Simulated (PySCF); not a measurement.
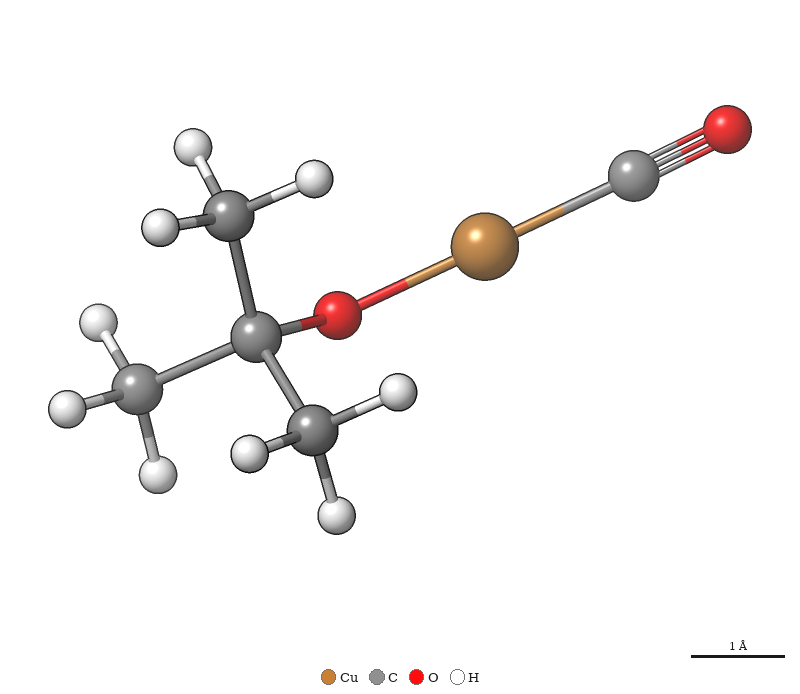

Rendered structure (ball-and-stick style). Multiple sticks mark multiple bonds (one Kekulé form).

Charge 0, singlet. The computed structure is the end point of a PBE0-D3(BJ)/def2-SVP optimisation. No frequency run is at hand to confirm it as a minimum.

> Which formula does it have?

C₅H₉CuO₂, 17 atoms: 5 carbon, 9 hydrogen, 1 copper and 2 oxygen.

> How many bonds of each kind are drawn?

9 C–H, 3 C–C, 2 C–O, 1 Cu–O, 1 C–Cu.

Timing: the PBE0-D3(BJ)/def2-SVP geometry optimisation behind this (17 atoms in its input) took 5.8 min (wall time) on one thread of Arm Neoverse V1, with a peak memory of 0.74 GiB. The host was shared with other jobs.
